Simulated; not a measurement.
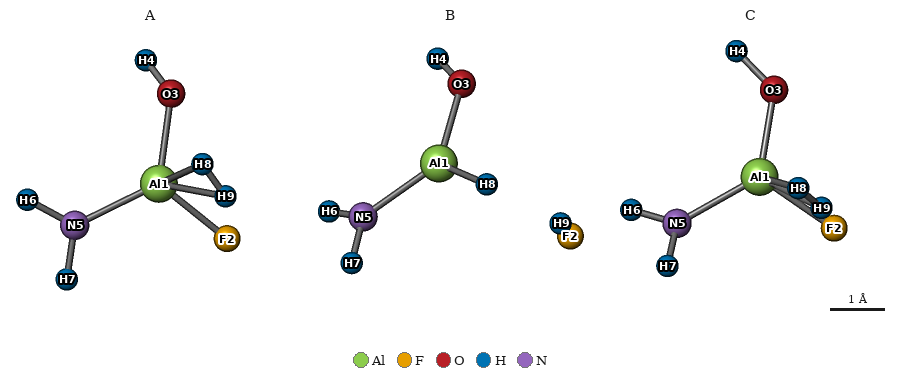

3 geometries from one relaxation of AlNH$_{5}$OF, in shuffled order. A ball-and-stick model, seen at a tilt.

The run was meant to prepare an end point of a later path (reaction) calculation, from a guessed geometry; whether the relaxed structure still is that end point isn't judged here.

All numbers below come from RKS LDA/def2-SVP. (no spin polarisation; force threshold 0.03 eV/Å; at most 50 steps)

Question: Order the frames from highest to lowest energy.

Answer: B, C, A. They are steps 0, 9, 28, at +1.490 eV, +0.374 eV relative to the last. The largest move after the best rigid fit is that of H9, 1.12 Å. By element the largest moves are H 1.12 Å, F 0.88 Å, Al 0.84 Å, N 0.29 Å, O 0.25 Å. Among the contacts that change: Al1–F2 2.877 → 1.670 Å, F2–H9 0.937 → 2.142 Å, H8–H9 1.856 → 0.794 Å, Al1–H8 1.573 → 2.119 Å. New bonds form, among them: Al1–F2 (2.88 → 1.67 Å), H8–H9 (1.86 → 0.79 Å). Bonds break, among them: F2–H9 (0.94 → 2.14 Å). Among the angles between lasting bonds that change: O3–Al1–N5 127.6° → 124.0°. The energy falls by 1.490 eV in 26 accepted moves (28 points after the start). The largest force component goes from 0.48 to 0.0098 eV/Å. The line search rejected the trial steps at points 13, 22 of the run, counted from 0. Cost: 34 s on 2 threads of Arm Neoverse V1 (shared host), peak memory 0.14 GiB.
